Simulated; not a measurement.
## Single-point calculation, with input and output: Co$_{3}$N

System: Co$_{3}$N (8 atoms in the cell).
Method: DFT, PBE, plane waves, PAW, spin-polarised.

The structure was made by swapping elements on the sites of another compound; it need not be a known phase. Figures and captions count atoms from 1; the log counts them from 0 in places.

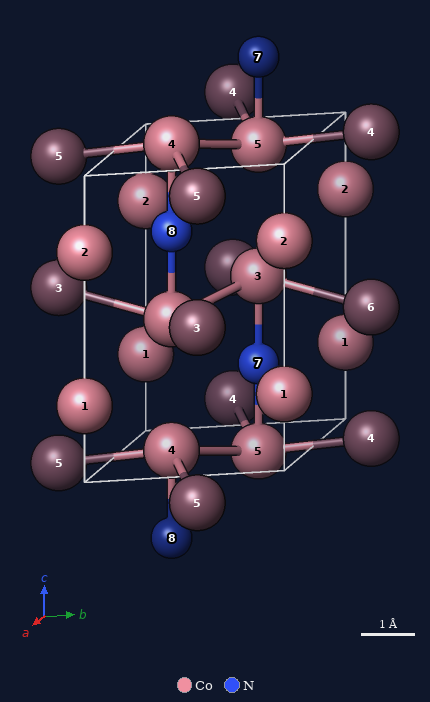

**Figure 1.** The structure (ball-and-stick view of the cell of the calculation, seen slightly off an axis; neighbours outside the cell are drawn fainter; atoms are numbered from 1 in the order of the input).

### Input file
```yaml
crystal:
  lattice:
    - [3.9162154955, 0.0, 0.0]
    - [-1.9581077477, 3.3915421058, 0.0]
    - [0.0, 0.0, 6.082769298]
  atoms:
    - { symbol: Co, position: [0.0, 0.0, 0.25], spin: 1.35 }
    - { symbol: Co, position: [0.0, 0.0, 0.75], spin: 1.35 }
    - { symbol: Co, position: [0.3333333333, 0.6666666667, 0.53577414], spin: 1.35 }
    - { symbol: Co, position: [0.6666666667, 0.3333333333, 0.03577414], spin: 1.35 }
    - { symbol: Co, position: [0.3333333333, 0.6666666667, 0.96422586], spin: 1.35 }
    - { symbol: Co, position: [0.6666666667, 0.3333333333, 0.46422586], spin: 1.35 }
    - { symbol: "N", position: [0.3333333333, 0.6666666667, 0.25] }
    - { symbol: "N", position: [0.6666666667, 0.3333333333, 0.75] }
basis:
  ecutwfc: 420
  ecutrho_ratio: 9
kpoints:
  mp_grid: { grid: [12, 12, 6] }
hamiltonian:
  xc: pbe
scf:
  occupations: { method: gaussian, width: 0.1 }
output:
  forces: true
  eigenvalues: true
  stress: true
magnetization:
  spin_polarized: true
```

Launch command:
```bash
dft run input.yaml --threads 1 --pin off --max-ram 2560MiB --backend cpu --events-out ev --progress --plain --runs-dir out
```

### What the program printed
```
Engine: dft, aarch64-unknown-linux-gnu
Pseudopotentials: kind: paw
Pseudopotential: Co, paw, valence charge 17, recommended cutoff 420 eV (normal), Co.paw
Pseudopotential: N, paw, valence charge 5, recommended cutoff 420 eV (normal), N.paw
Functional definition: PBE
  parameter kappa = 0.804
  parameter beta = 0.06672455060314922
  exchange = pbe_x(kappa = kappa, mu = beta*pi^2/3)
  correlation = pbe_c(beta = beta)
Crystal: 8 atoms, lattice volume = 80.791 Å³
Basis set: ecut = 420 eV, 1569 PW (Γ), exchange–correlation on 80×80×128 points (8 copies of the dense FFT grid, shifted against one another)
Bands: 73, of which v1, the nominal top of the filled ones, is band 56 counted from 1 (55 counted from 0)
Symmetry: 24 space group operations
Space group: P63/mmc (ITA 194), of the structure as read, at distance tolerance 4.3e-5 Å
Magnetic group: BNS 194.263 (UNI 1493), of the structure as read, at distance tolerance 4.3e-5 Å
k-points: 76 of 864
Non-local potential: Co, projectors of the file, l = 0: 3, l = 1: 2, l = 2: 3, l = 3: 1
Non-local potential: N, projectors of the file, l = 0: 2, l = 1: 2, l = 2: 1
PAW form: soft (Blöchl's): semilocal exchange-correlation on the pseudo side does not see the compensation charge
PAW one-centre angular grid: Co, 590 points (default); XC on 64 Gauss nodes
PAW one-centre angular grid: N, 110 points (default); XC on 64 Gauss nodes
Initial density: superposition of atomic densities (chi_scale 0.1, normalization cell, long waves kept (reshape's long-wave potential 0.00 eV rms))
Starting moments: Σ|m| = 8.1 μB on 6 of 8 sites
Initial wavefunctions: pseudopotential atomic-orbital guess
Functional: x = pbe(κ = 0.804, μ = 0.2195149727645171), c = pbe(β = 0.06672455060314922)
iter 1 solved again at ethr=1.65e-3 eV; its pass at ethr=3.10e-3 eV (dr2=1.84e0 eV) is discarded
SCF iter   1: F=—  HF=-31511.148730 eV  |F-HF|=—  |Δ(HF+E_count)|=         —  Δρ=6.54e-2 (↑6.54e-2 ↓3.28e-2)  dr2=1.85e0  dr2_m=1.20e0  M=8.268 μB ∫|m|=8.521 μB  β_m=0.30  ethr=1.65e-3  ⟨swp⟩=2.0  Hψ=46011  notcnv=0
Mixer restart at iter 1: flushing history
preconditioner: auto → Kerker (q_TF=auto, 2.881 Å⁻¹)  [metal: Δε(μ)=0.005 eV  Ē_g=7.759 eV  σ=0.100 eV  W_gap=0.03  n_scr=34 (ndim 8)  ℏωp=33.0 eV  f_vac=0.000  D(μ)=12.74/eV (n_scr^D=220)]
spin=Collinear: Kerker preconditioning applied to the charge; magnetization (m = ρ↑ − ρ↓) channel mixes plain (no charge-response kernel on spin).
SCF iter   2: F=—  HF=-31514.561422 eV  |F-HF|=—  |Δ(HF+E_count)|=    3.41e0  Δρ=4.26e-2 (↑4.26e-2 ↓2.82e-2)  dr2=1.16e0  dr2_m=5.74e-1  M=8.082 μB ∫|m|=8.380 μB  β_m=0.59  ethr=1.65e-3  ⟨swp⟩=2.1  Hψ=14622  notcnv=0  defer=1
SCF iter   3: F=—  HF=-31519.616951 eV  |F-HF|=—  |Δ(HF+E_count)|=    5.06e0  Δρ=1.79e-2 (↑1.79e-2 ↓1.28e-2)  dr2=4.77e-1  dr2_m=2.53e-2  M=7.717 μB ∫|m|=8.125 μB  β_m=0.59  ethr=1.03e-3  ⟨swp⟩=3.2  Hψ=21275  notcnv=0  defer=1010
SCF iter   4: F=—  HF=-31519.935795 eV  |F-HF|=—  |Δ(HF+E_count)|=   3.19e-1  Δρ=1.38e-2 (↑5.93e-3 ↓1.38e-2)  dr2=2.75e-1  dr2_m=2.44e-2  M=7.670 μB ∫|m|=8.117 μB  β_m=0.72  ethr=4.26e-4  ⟨swp⟩=2.2  Hψ=21368  notcnv=0  defer=1003
SCF iter   5: F=—  HF=-31519.919049 eV  |F-HF|=—  |Δ(HF+E_count)|=   1.67e-2  Δρ=3.28e-3 (↑3.28e-3 ↓2.38e-3)  dr2=1.54e-2  dr2_m=1.30e-3  M=7.681 μB ∫|m|=8.138 μB  β_m=0.86  ethr=2.46e-4  ⟨swp⟩=2.0  Hψ=14652  notcnv=0  defer=1051
SCF iter   6: F=—  HF=-31519.920945 eV  |F-HF|=—  |Δ(HF+E_count)|=   1.90e-3  Δρ=4.30e-3 (↑1.72e-3 ↓4.30e-3)  dr2=1.85e-2  dr2_m=2.14e-3  M=7.677 μB ∫|m|=8.140 μB  β_m=0.86  ethr=1.37e-5  ⟨swp⟩=2.0  Hψ=19268  notcnv=0  defer=1057
SCF iter   7: F=—  HF=-31519.922263 eV  |F-HF|=—  |Δ(HF+E_count)|=   1.32e-3  Δρ=4.39e-3 (↑2.44e-3 ↓4.39e-3)  dr2=1.97e-2  dr2_m=1.53e-3  M=7.691 μB ∫|m|=8.157 μB  β_m=0.78  ethr=1.37e-5  ⟨swp⟩=2.6  Hψ=19247  notcnv=0  defer=1057
SCF iter   8: F=—  HF=-31519.919384 eV  |F-HF|=—  |Δ(HF+E_count)|=   2.88e-3  Δρ=7.15e-4 (↑2.75e-4 ↓7.15e-4)  dr2=6.75e-4  dr2_m=6.93e-5  M=7.682 μB ∫|m|=8.149 μB  β_m=0.76  ethr=1.37e-5  ⟨swp⟩=2.0  Hψ=16556  notcnv=0  defer=1050
SCF iter   9: F=—  HF=-31519.919387 eV  |F-HF|=—  |Δ(HF+E_count)|=   2.47e-6  Δρ=5.84e-4 (↑1.89e-4 ↓5.84e-4)  dr2=2.76e-4  dr2_m=3.80e-5  M=7.689 μB ∫|m|=8.157 μB  β_m=0.88  ethr=6.03e-7  ⟨swp⟩=2.1  Hψ=15514  notcnv=0  defer=1051
SCF iter  10: F=—  HF=-31519.919416 eV  |F-HF|=—  |Δ(HF+E_count)|=   2.95e-5  Δρ=2.81e-4 (↑1.27e-4 ↓2.81e-4)  dr2=8.44e-5  dr2_m=5.49e-6  M=7.689 μB ∫|m|=8.158 μB  β_m=0.87  ethr=2.47e-7  ⟨swp⟩=1.3  Hψ=11303  notcnv=0  defer=1051
SCF iter  11: F=—  HF=-31519.919420 eV  |F-HF|=—  |Δ(HF+E_count)|=   3.92e-6  Δρ=3.32e-5 (↑2.85e-5 ↓3.32e-5)  dr2=1.82e-6  dr2_m=1.22e-7  M=7.688 μB ∫|m|=8.157 μB  β_m=0.94  ethr=7.53e-8  ⟨swp⟩=2.0  Hψ=14128  notcnv=0  defer=1046
SCF iter  12: F=—  HF=-31519.919420 eV  |F-HF|=—  |Δ(HF+E_count)|=   1.10e-7  Δρ=1.07e-5 (↑9.37e-6 ↓1.07e-5)  dr2=2.45e-7  dr2_m=7.68e-9  M=7.689 μB ∫|m|=8.158 μB  β_m=0.97  ethr=1.62e-9  ⟨swp⟩=2.2  Hψ=15162  notcnv=0  defer=1046
SCF iter  13: F=—  HF=-31519.919420 eV  |F-HF|=—  |Δ(HF+E_count)|=   2.49e-8  Δρ=7.28e-6 (↑2.35e-6 ↓7.28e-6)  dr2=3.68e-8  dr2_m=9.82e-9  M=7.689 μB ∫|m|=8.158 μB  β_m=0.98  ethr=2.19e-10  ⟨swp⟩=2.0  Hψ=13345  notcnv=0  defer=1046
SCF iter  14: F=—  HF=-31519.919420 eV  |F-HF|=—  |Δ(HF+E_count)|=   4.66e-9  Δρ=3.14e-6 (↑8.65e-7 ↓3.14e-6)  dr2=9.34e-9  dr2_m=1.04e-9  M=7.689 μB ∫|m|=8.158 μB  β_m=0.95  ethr=3.29e-11  ⟨swp⟩=2.1  Hψ=14039  notcnv=0  defer=1046
SCF iter  15: F=-31519.919420 eV  HF=-31519.919420 eV  |F-HF|=3.83e-9  |Δ(HF+E_count)|=  2.91e-11  Δρ=1.96e-6 (↑4.76e-7 ↓1.96e-6)  dr2=4.30e-9  dr2_m=4.16e-10  M=7.689 μB ∫|m|=8.158 μB  ethr=8.34e-12  ⟨swp⟩=7.3  Hψ=37940  notcnv=0
SCF 1 converged in 15 iterations: F = -31519.919420 eV  dr2 = 4.30e-9
  greatest PAW one-centre occupation: 1.002 electrons in one spin orbital (limit 2), on the Co atom at site 1 (counted from 0), in its partial waves of l = 1
```

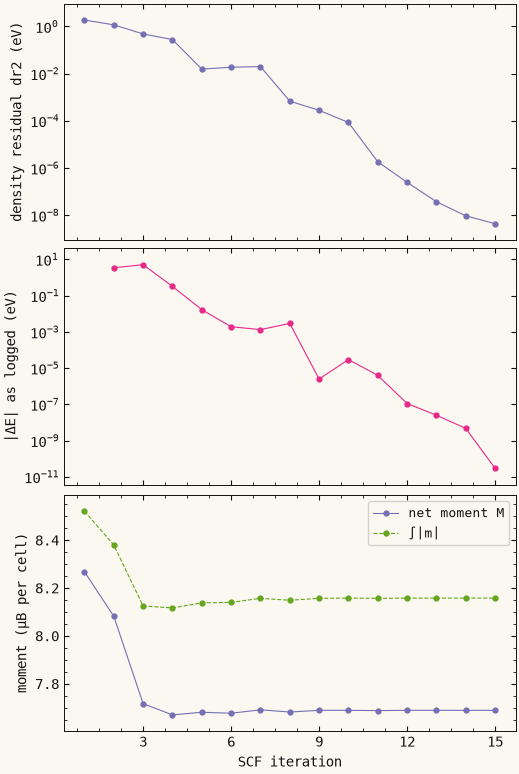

**Figure 2.** Convergence of the self-consistent field: density residual dr2, size of the energy change and magnetic moment against the SCF iteration. The residual falls almost steadily, with no more than small rises. The net moment goes from 8.3 to 7.7 μB per cell.

```
SCF converged after 15 iterations
Magnetization: 7.6887 μB (59.8443 up, 52.1557 down)
Absolute magnetization: 8.1592 μB (∫|ρ↑−ρ↓|, with the PAW one-centre terms)
Spin contamination: 0.1081 ħ² per cell (⟨S²⟩ above its minimum at these occupations)
Per-site moments (μB) at R_I (Å): [(1.5614078151568873, 0.9326740790946236), (1.5614078151568873, 0.9326740790946236), (1.0621956575081664, 0.717047993043671), (1.0621956575081664, 0.7170479930436708), (1.0621956575081661, 0.7170479930436708), (1.0621956575081666, 0.7170479930436711), (0.03936199279860366, 0.7170479930436708), (0.03936199279860347, 0.7170479930436708)]
Free energy (F): -31519.919420 eV
Harris-Foulkes:  -31519.919420 eV  (|F-HF|=3.83e-9)
Internal energy: -31519.867097 eV  (E = F + TS)
E sigma→0 (E₀):  -31519.893259 eV
Entropy (-TS):   -0.052323 eV (-6.540 meV/atom)
Fermi energy:    17.051261 eV
--- Per-component energies (eV) ---
  E_band       = -1575.882983
  E_kinetic    = 2971.133546
  E_local      = -18446.308092  (includes V_loc(G=0)·N_el)
  E_nonlocal   = 2841.788083
  E_hartree    = 7710.609500
  E_xc         = -1067.810442
  E_vxc        = -1375.587850  (∫ρ·V_xc dr)
  E_paw        = -9355.793444  (= ΣΔE_a)
  E_vpaw       = -2988.128425  (= ΣTr[D̂ρ^β])
  E_aug_tail   = -0.000021  (compensation charges beyond the density's cutoff)
  E_ewald      = -16173.486226
  E_smearing   = -0.052323  (= −TS)
  E_closure    = -0.000000  (closes the sum)
  Σ components = -31519.919420   (vs F -31519.919420, Δ=0.00e0)
--- Forces (eV/Å), atoms counted from 1 ---
  atom   1  Co    -0.00000000     0.00000000     0.00000000
  atom   2  Co     0.00000000    -0.00000000     0.00000000
  atom   3  Co     0.00000000    -0.00000000     0.00073533
  atom   4  Co    -0.00000000     0.00000000     0.00073533
  atom   5  Co     0.00000000    -0.00000000    -0.00073533
  atom   6  Co    -0.00000000     0.00000000    -0.00073533
  atom   7  N      0.00000000    -0.00000000     0.00000000
  atom   8  N     -0.00000000     0.00000000     0.00000000
  max |Σ_I F_I| component: 4.16e-17 eV/Å
--- Stress (GPa, compression-positive) ---
       -0.015336       0.000000       0.000000
        0.000000      -0.015336       0.000000
        0.000000       0.000000      -0.008542
  P = ⅓ Tr σ = -0.0131 GPa (-0.131 kbar)
--- Band table (eV; the first three rows and the last of 152) ---
  k-point 0 ↑: bands = ["-78.9315", "-78.9263", "-78.8899", "-78.8896", "-78.8218", "-78.8174", "-42.3203", "-42.2805", "-42.2726", "-42.2570", "-42.2570", "-42.2519", "-42.2519", "-42.2306", "-42.2122", "-42.2122", "-42.2040", "-42.2040", "-42.1381", "-42.1149", "-41.9756", "-41.9756", "-41.9730", "-41.9730", "0.4790", "1.1243", "9.7022", "10.3804", "10.3804", "10.6279", "11.1574", "11.1574", "11.2711", "12.6386", "13.0998", "13.0998", "13.5473", "13.8782", "13.8782", "14.0953", "14.0953", "14.1542", "14.1542", "14.6078", "14.6078", "14.8551", "15.1471", "15.1471", "15.2333", "15.2333", "15.6357", "15.7578", "15.7578", "15.9435", "16.0232", "16.0232", "16.2443", "16.2443", "17.2647", "17.2647", "17.2823", "17.2823", "18.7489", "19.0854", "21.7536", "24.0457", "24.0457", "24.0647", "24.0647", "25.2981", "25.2981", "25.9021", "27.0520"]
  k-point 1 ↑: bands = ["-78.9313", "-78.9267", "-78.8899", "-78.8897", "-78.8215", "-78.8177", "-42.3188", "-42.2885", "-42.2645", "-42.2567", "-42.2567", "-42.2523", "-42.2523", "-42.2322", "-42.2116", "-42.2116", "-42.2046", "-42.2046", "-42.1366", "-42.1165", "-41.9754", "-41.9754", "-41.9732", "-41.9732", "0.5228", "1.0824", "9.6567", "10.3981", "10.4251", "10.4251", "11.0955", "11.0955", "11.4466", "12.5496", "13.1508", "13.1508", "13.8197", "13.8197", "13.8351", "14.0677", "14.0677", "14.0715", "14.0715", "14.7566", "14.7566", "14.8675", "15.1775", "15.1775", "15.2468", "15.2468", "15.7032", "15.7032", "15.8519", "15.9692", "16.0191", "16.0191", "16.2213", "16.2213", "17.2840", "17.2840", "17.3138", "17.3138", "18.5499", "18.8011", "21.9805", "23.8317", "23.8317", "23.9318", "23.9318", "25.4726", "25.7260", "25.7260", "26.1554"]
  k-point 2 ↑: bands = ["-78.9303", "-78.9277", "-78.8898", "-78.8897", "-78.8207", "-78.8185", "-42.3144", "-42.2986", "-42.2558", "-42.2558", "-42.2539", "-42.2533", "-42.2533", "-42.2370", "-42.2101", "-42.2101", "-42.2060", "-42.2060", "-42.1324", "-42.1208", "-41.9749", "-41.9749", "-41.9736", "-41.9736", "0.6425", "0.9666", "9.6216", "10.0207", "10.5514", "10.5514", "10.9359", "10.9359", "11.7408", "12.3328", "13.2877", "13.2877", "13.6674", "13.6674", "13.9827", "13.9827", "14.0110", "14.0110", "14.4280", "14.8824", "15.0133", "15.0133", "15.2212", "15.2212", "15.2893", "15.2893", "15.5619", "15.5619", "16.0320", "16.0320", "16.1438", "16.1602", "16.1602", "16.3607", "17.3308", "17.3308", "17.3639", "17.3639", "18.0701", "18.0819", "22.5437", "23.5665", "23.5665", "23.6938", "23.6938", "24.2587", "26.3470", "26.5654", "26.5654"]
  k-point 75 ↓: bands = ["-77.4614", "-77.4614", "-77.4563", "-77.4563", "-77.0578", "-77.0578", "-41.1432", "-41.1432", "-41.0905", "-41.0905", "-40.7938", "-40.7938", "-40.6431", "-40.6431", "-40.6316", "-40.6316", "-40.4819", "-40.4819", "-40.4077", "-40.4077", "-40.4015", "-40.4015", "-40.3178", "-40.3178", "1.2555", "1.2555", "9.8484", "9.8484", "10.3263", "10.3263", "11.1843", "11.1843", "13.6589", "13.6589", "13.9388", "13.9388", "14.9137", "14.9137", "15.3553", "15.3553", "15.3768", "15.3768", "15.5498", "15.5498", "15.6572", "15.6572", "16.0161", "16.0161", "16.5065", "16.5065", "17.1072", "17.1072", "17.1476", "17.1476", "17.4799", "17.4799", "17.5135", "17.5135", "17.8051", "17.8051", "18.4614", "18.4614", "20.0220", "20.0220", "21.1658", "21.1658", "21.5839", "21.5839", "25.6158", "25.6158", "27.7036", "27.7036", "28.0982"]
```

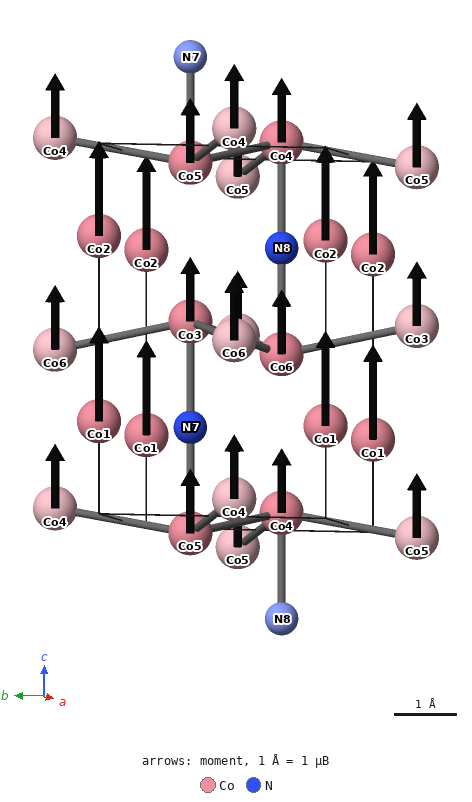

**Figure 3.** Magnetic moments of the sites as black arrows (ball-and-stick view of the cell of the calculation, seen at an oblique angle; neighbours outside the cell are drawn fainter; atoms are numbered from 1 in the order of the input); small moments hardly show. The run is collinear, so the axis drawn is arbitrary. Site moments: Co1, Co2 (1.56 μB); Co3, Co4, Co5, Co6 (1.06 μB). They are counted near the atoms and needn't add up to the moment of the cell.

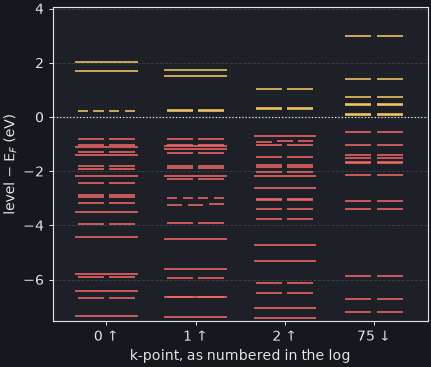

**Figure 4.** Kohn–Sham levels near the Fermi level (dotted) at the few k-points that the log prints; levels within 0.02 eV of each other stand side by side. The system is metallic on the full mesh.

### Key numbers

| quantity | value |
| --- | --- |
| outcome | converged |
| space group (tolerance 0.01 Å) | P6₃/mmc (194) |
| electrons treated | 112 |
| free energy | −31519.9194 eV |
| Fermi energy | 17.051 eV |
| gap on the k-point mesh | none (metallic) |
| net moment of the cell | 7.69 μB |
| integrated absolute moment | 8.16 μB |
| pressure | −0.01 GPa |
| largest force (length of the vector) | 0.001 eV/Å |
| hardware | 1 thread of Arm Neoverse V1, 24 GiB of memory available, shared host |
| wall time | 1.8 min |
| peak memory | 0.95 GiB |

### Notes

Settings chosen away from the usual ones: basis.ecutrho_ratio set to 9.
